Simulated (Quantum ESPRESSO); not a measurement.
# two Cr on Al sites of AlN, 3.07 Å apart: parallel and opposed starts, part 2 of 2

Aim: find out which collinear order of two Cr on Al sites of AlN, 3.07 Å apart costs least.

Quantum ESPRESSO 7.5; PBE; plane waves with GBRV 1.5 PBE potentials, no spin-orbit coupling.

So far: Set-up; Run 1, typed as ferro ++.

## (3) Run 2 (antiferro +−)

Input file pw.in:

```
&CONTROL
  calculation = 'scf'
  prefix = 'pwscf'
  outdir = './tmp'
  pseudo_dir = './pseudo'
  disk_io = 'nowf'
/
&SYSTEM
  ibrav = 0
  celldm(1) = 8
  nat = 16
  ntyp = 4
  ecutwfc = 40
  ecutrho = 280
  nbnd = 60
  occupations = 'smearing'
  smearing = 'fd'
  degauss = 0.00367493
  nspin = 2
  starting_magnetization(1) = 0.2857
  starting_magnetization(2) = -0.2857
  starting_magnetization(3) = 0
  starting_magnetization(4) = 0
/
&ELECTRONS
  conv_thr = 3.2d-08
  electron_maxstep = 150
  mixing_beta = 0.3
/
ATOMIC_SPECIES
Cr1    51.9961 cr_pbe_v1.5.uspp.F.UPF
Cr2    51.9961 cr_pbe_v1.5.uspp.F.UPF
N      14.0070 n_pbe_v1.2.uspp.F.UPF
Al     26.9815 al_pbe_v1.uspp.F.UPF
CELL_PARAMETERS alat
   1.4702069249588    0.0000000000000    0.0000000000000
  -0.7351034624794    1.2732365191053    0.0000000000000
   0.0000000000000    0.0000000000000    1.1768269441107
ATOMIC_POSITIONS crystal
Cr1     0.1666666700    0.3333333300    0.0000000000
Cr2     0.3333333300    0.1666666700    0.5000000000
N       0.1666666700    0.3333333300    0.3820000000
N       0.3333333300    0.1666666700    0.8820000000
Al      0.1666666700    0.8333333300    0.0000000000
Al      0.3333333300    0.6666666700    0.5000000000
N       0.1666666700    0.8333333300    0.3820000000
N       0.3333333300    0.6666666700    0.8820000000
Al      0.6666666700    0.3333333300    0.0000000000
Al      0.8333333300    0.1666666700    0.5000000000
N       0.6666666700    0.3333333300    0.3820000000
N       0.8333333300    0.1666666700    0.8820000000
Al      0.6666666700    0.8333333300    0.0000000000
Al      0.8333333300    0.6666666700    0.5000000000
N       0.6666666700    0.8333333300    0.3820000000
N       0.8333333300    0.6666666700    0.8820000000
K_POINTS automatic
5 5 5 0 0 0
```

Run with:

```bash
> OMP_NUM_THREADS=1 mpirun -n 4 pw.x -nk 4 -in pw.in > pw.out
```

Log:

```text
[banner, memory and clock lines left out]
Program PWSCF v.7.5 starts

     Message from routine setup:
     using ibrav=0 with symmetry is DISCOURAGED, use correct ibrav instead

     bravais-lattice index     =            0
     lattice parameter (alat)  =       8.0000  a.u.
     unit-cell volume          =    1127.8987 (a.u.)^3
     number of atoms/cell      =           16
     number of atomic types    =            4
     number of electrons       =        86.00
     number of Kohn-Sham states=           60
     kinetic-energy cutoff     =      40.0000  Ry
     charge density cutoff     =     280.0000  Ry
     scf convergence threshold =      3.2E-08
     mixing beta               =       0.3000
     number of iterations used =            8  plain     mixing
     Exchange-correlation= SLA  PW   PBE  PBE
                           (   1   4   3   4   0   0   0)

     celldm(1)=   8.000000  celldm(2)=   0.000000  celldm(3)=   0.000000
     celldm(4)=   0.000000  celldm(5)=   0.000000  celldm(6)=   0.000000

     crystal axes: (cart. coord. in units of alat)
               a(1) = (   1.470207   0.000000   0.000000 )
               a(2) = (  -0.735103   1.273237   0.000000 )
               a(3) = (   0.000000   0.000000   1.176827 )

     reciprocal axes: (cart. coord. in units 2 pi/alat)
               b(1) = (  0.680176  0.392700 -0.000000 )
               b(2) = (  0.000000  0.785400  0.000000 )
               b(3) = (  0.000000 -0.000000  0.849743 )

     PseudoPot. # 1 for Cr read from file:
     cr_pbe_v1.5.uspp.F.UPF
     Pseudo is Ultrasoft + core correction, Zval = 14.0

     PseudoPot. # 2 for Cr read from file:
     cr_pbe_v1.5.uspp.F.UPF
     Pseudo is Ultrasoft + core correction, Zval = 14.0

     PseudoPot. # 3 for N  read from file:
     n_pbe_v1.2.uspp.F.UPF
     Pseudo is Ultrasoft + core correction, Zval =  5.0

     PseudoPot. # 4 for Al read from file:
     al_pbe_v1.uspp.F.UPF
     Pseudo is Ultrasoft + core correction, Zval =  3.0

     atomic species   valence    mass     pseudopotential
     Cr1              14.00    51.99610     Cr( 1.00)
     Cr2              14.00    51.99610     Cr( 1.00)
     N                 5.00    14.00700     N ( 1.00)
     Al                3.00    26.98150     Al( 1.00)

     Starting magnetic structure
     atomic species   magnetization
     Cr1             0.286
     Cr2            -0.286
     N               0.000
     Al              0.000

      2 Sym. Ops. (no inversion) found ( 1 have fractional translation)

   Cartesian axes

     site n.     atom                  positions (alat units)
         1        Cr1    tau(   1) = (   0.0000000   0.4244122   0.0000000  )
         2        Cr2    tau(   2) = (   0.3675517   0.2122061   0.5884135  )
         3        N      tau(   3) = (   0.0000000   0.4244122   0.4495479  )
         4        N      tau(   4) = (   0.3675517   0.2122061   1.0379614  )
         5        Al     tau(   5) = (  -0.3675517   1.0610304   0.0000000  )
         6        Al     tau(   6) = (  -0.0000000   0.8488244   0.5884135  )
         7        N      tau(   7) = (  -0.3675517   1.0610304   0.4495479  )
         8        N      tau(   8) = (  -0.0000000   0.8488244   1.0379614  )
         9        Al     tau(   9) = (   0.7351035   0.4244122   0.0000000  )
        10        Al     tau(  10) = (   1.1026552   0.2122061   0.5884135  )
        11        N      tau(  11) = (   0.7351035   0.4244122   0.4495479  )
        12        N      tau(  12) = (   1.1026552   0.2122061   1.0379614  )
        13        Al     tau(  13) = (   0.3675517   1.0610304   0.0000000  )
        14        Al     tau(  14) = (   0.7351035   0.8488244   0.5884135  )
        15        N      tau(  15) = (   0.3675517   1.0610304   0.4495479  )
        16        N      tau(  16) = (   0.7351035   0.8488244   1.0379614  )

     number of k points=    39  Fermi-Dirac smearing, width (Ry)=  0.0037
                       cart. coord. in units 2pi/alat
        k(    1) = (   0.0000000   0.0000000   0.0000000), wk =   0.0080000
        k(    2) = (   0.0000000   0.0000000   0.1699485), wk =   0.0160000
        k(    3) = (   0.0000000   0.0000000   0.3398970), wk =   0.0160000
        k(    4) = (   0.0000000   0.1570800   0.0000000), wk =   0.0320000
        k(    5) = (   0.0000000   0.1570800   0.1699485), wk =   0.0320000
        [... 34 further k-points ...]

     Dense  grid:    89175 G-vectors     FFT dimensions: (  64,  64,  54)

     Smooth grid:    38515 G-vectors     FFT dimensions: (  48,  48,  40)

     Check: negative core charge=   -0.000002
     Generating pointlists ...
     new r_m :   0.1842 (alat units)  1.4736 (a.u.) for type    1
     new r_m :   0.1842 (alat units)  1.4736 (a.u.) for type    2
     new r_m :   0.1842 (alat units)  1.4736 (a.u.) for type    3
     new r_m :   0.1842 (alat units)  1.4736 (a.u.) for type    4

     Initial potential from superposition of free atoms

     starting charge      83.9851, renormalised to      86.0000

     negative rho (up, down):  8.525E-04 8.525E-04
     Starting wfcs are   76 randomized atomic wfcs

     Self-consistent Calculation

     iteration #  1     ecut=    40.00 Ry     beta= 0.30
     Davidson diagonalization with overlap
     ethr =  1.00E-02,  avg # of iterations =  3.4

     negative rho (up, down):  1.362E-03 1.362E-03

     total energy              =    -552.91944369 Ry
     estimated scf accuracy    <       3.88045458 Ry

     total magnetization       =     0.00 Bohr mag/cell
     absolute magnetization    =     5.70 Bohr mag/cell

     iteration #  2     ecut=    40.00 Ry     beta= 0.30
     Davidson diagonalization with overlap
     ethr =  4.51E-03,  avg # of iterations =  2.0

     negative rho (up, down):  1.910E-03 1.910E-03

     total energy              =    -553.35947622 Ry
     estimated scf accuracy    <       0.52630925 Ry

     total magnetization       =    -0.00 Bohr mag/cell
     absolute magnetization    =     5.88 Bohr mag/cell

     [... further iterations left out ...]

     iteration # 14     ecut=    40.00 Ry     beta= 0.30
     Davidson diagonalization with overlap
     ethr =  1.80E-10,  avg # of iterations =  2.0

     negative rho (up, down):  3.236E-03 3.236E-03

     total energy              =    -553.49156804 Ry
     estimated scf accuracy    <       0.00000005 Ry

     total magnetization       =    -0.00 Bohr mag/cell
     absolute magnetization    =     5.28 Bohr mag/cell

     iteration # 15     ecut=    40.00 Ry     beta= 0.30
     Davidson diagonalization with overlap
     ethr =  5.24E-11,  avg # of iterations =  2.0

     negative rho (up, down):  3.237E-03 3.236E-03

     Magnetic moment per site  (integrated on atomic sphere of radius R)
     atom   1 (R=0.184)  charge= 10.7406  magn=  1.8554
     atom   2 (R=0.184)  charge= 10.7406  magn= -1.8554
     atom   3 (R=0.184)  charge=  4.1515  magn=  0.0057
     atom   4 (R=0.184)  charge=  4.1515  magn= -0.0057
     atom   5 (R=0.184)  charge=  0.4626  magn=  0.0017
     atom   6 (R=0.184)  charge=  0.4626  magn= -0.0017
     atom   7 (R=0.184)  charge=  4.1686  magn=  0.0094
     atom   8 (R=0.184)  charge=  4.1686  magn= -0.0094
     atom   9 (R=0.184)  charge=  0.4626  magn=  0.0017
     atom  10 (R=0.184)  charge=  0.4626  magn= -0.0017
     atom  11 (R=0.184)  charge=  4.1686  magn=  0.0094
     atom  12 (R=0.184)  charge=  4.1686  magn= -0.0094
     atom  13 (R=0.184)  charge=  0.4637  magn=  0.0066
     atom  14 (R=0.184)  charge=  0.4637  magn= -0.0066
     atom  15 (R=0.184)  charge=  4.1803  magn=  0.0000
     atom  16 (R=0.184)  charge=  4.1803  magn= -0.0000

     End of self-consistent calculation

     [... lines left out ...]
     the Fermi energy is    11.1381 ev

!    total energy              =    -553.49156812 Ry
     estimated scf accuracy    <          8.9E-09 Ry
     smearing contrib. (-TS)   =      -0.00334330 Ry
     internal energy E=F+TS    =    -553.48822482 Ry

     The total energy is F=E-TS. E is the sum of the following terms:
     one-electron contribution =    -285.54923719 Ry
     hartree contribution      =     190.00252343 Ry
     xc contribution           =    -115.39414093 Ry
     ewald contribution        =    -342.54737013 Ry

     total magnetization       =    -0.00 Bohr mag/cell
     absolute magnetization    =     5.28 Bohr mag/cell

     convergence has been achieved in  15 iterations
```

Elapsed: 2.2 min, on 4 MPI ranks of Intel Xeon Platinum 8488C (Sapphire Rapids), shared host; peak memory 1.2 GiB.

Spin moment in the atom's sphere by atom:

```csv
atom,spin moment in the atom's sphere (μB)
Cr1,1.86
Cr2,-1.86
N3,0.01
N4,-0.01
Al5,0.00
Al6,0.00
N7,0.01
N8,-0.01
Al9,0.00
Al10,0.00
N11,0.01
N12,-0.01
Al13,0.01
Al14,-0.01
N15,0.00
N16,0.00
```

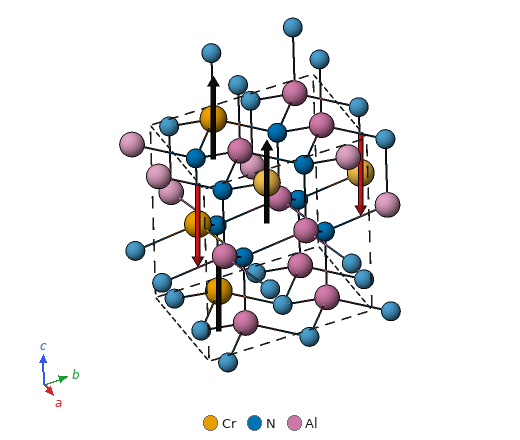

Spin moment in the atom's sphere as arrows, the longest 1.86 μB. Up and down stand for the sign. Arrows give size and sign along the axis of quantisation, drawn up and down the page. The two directions have two colours. Some periodic images of atoms are drawn too.

Numbers from this step:

```
smearing term TS       : 0.04549 eV
magnetization          : 0 μB
absolute magnetization : 5.279 μB
final state            : antiferromagnetic
```

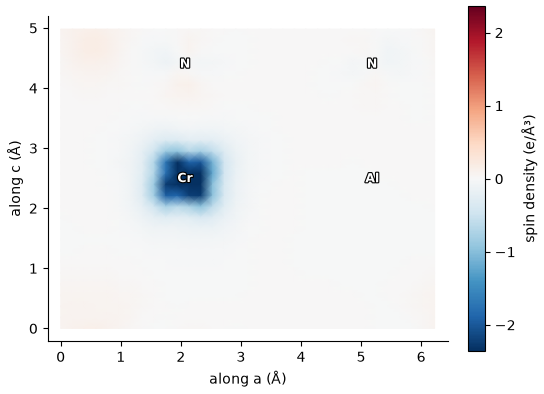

Spin density in the ac plane at fractional y = 0.167, with atoms of Cr and N and Al within 0.2 Å of it.

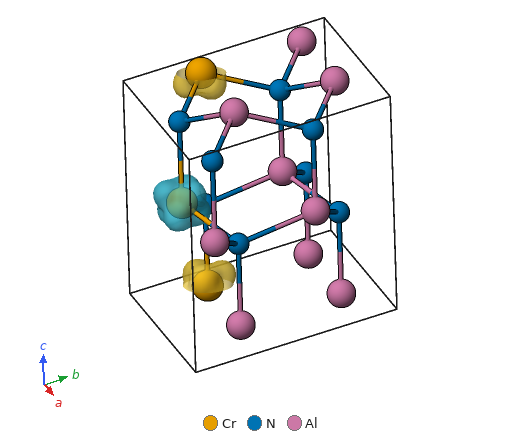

Surfaces of spin density = ±0.63 e/Å³, which hold about 50 % of the integral of its size. The two colours are the two signs.

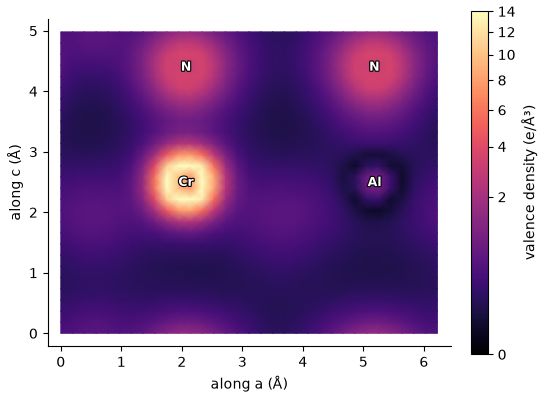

Valence density in the ac plane at fractional y = 0.167, with atoms of Cr and N and Al within 0.2 Å of it. It is the smooth field of the valence electrons, not physical close to the nuclei. The colour scale is stretched toward low values.

## (4) Ranking

An order is kept where moments of 0.15 μB or more survive with the typed signs; meshes match where a doubled cell samples the same k points as the first cell.

Orders:

```
       start        final state  typed order kept  energy over the lowest (meV a seeded atom)  largest site moment (μB)  net moment (μB a cell of the first run)  mesh matched  CPU time (s)
    ferro ++      ferromagnetic               yes                                           0                     2.133                                    5.997           yes         320.2
antiferro +-  antiferromagnetic               yes                                       64.98                     1.855                                        0           yes         517.7
```

## (5) Results

- lowest state found: ferromagnetic (from ferro ++)
- largest site moment: 2.13 μB
- next state with moments: antiferromagnetic, 65.0 meV a seeded atom higher

**Reading.** Only these 2 starts were compared; other wavevectors, canted and longer-period orders were not. No Hubbard term acts here. In such compounds local and semilocal functionals without one often delocalise the d electrons, and can shrink or lose moments and miss the size, sign and order of the couplings. The cell was built by rule and the atoms were not relaxed, which can move these energies.

[Logs and program files are shortened in this print: banners, set-up blocks, solver, clock and traceback lines can be left out without a mark of their own.]

[Logs are printed without paths, hosts, clocks, repeated set-up lines and the standing remarks that a program may print on its own settings, such as how far it seeks lower states.]

[Hosts, paths, dates, database ids (printed as entryN), source tags and the programs' standing remarks are cut or masked in the printed files.]

[Where a cell is said to come from a database of computed structures, the database is the Materials Project.]
